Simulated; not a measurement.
# Layer-resolved density of states of 1T-SnSSe bilayer

The density of states of 1T-SnSSe bilayer, projected onto the atoms of each layer (PBE-D3(BJ), 24 × 24 k-points in the plane). Symbols along the top name the layers, the dashed line is the valence edge. The brightest or darkest 1 % of values share one colour.

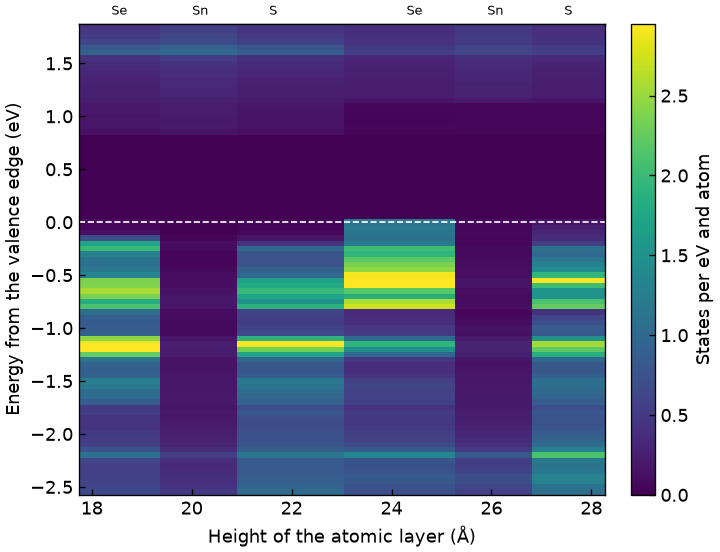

On this mesh of k-points the gap is 0.81 eV, and no layer has states in it. In the top 1 eV of the valence band the Se layer at 24.5 Å has the most states per atom (1.79 per eV), in the lowest 1 eV of the conduction band the Sn layer at 20.2 Å (0.39). Only some of the empty bands were computed, so the map stops below the last of them and may lack states near its top. Spin–orbit coupling is left out. Whether such a sheet can be made isn't tested here.

Measured cost: 2.4 min on 4 threads of Intel Xeon at 2.50GHz (Skylake/Cascade Lake), shared host (SCF, bands and DOS, PBE-D3(BJ), SnSeS, 6 atoms, k-mesh 24×24×1, cutoff 420 eV).
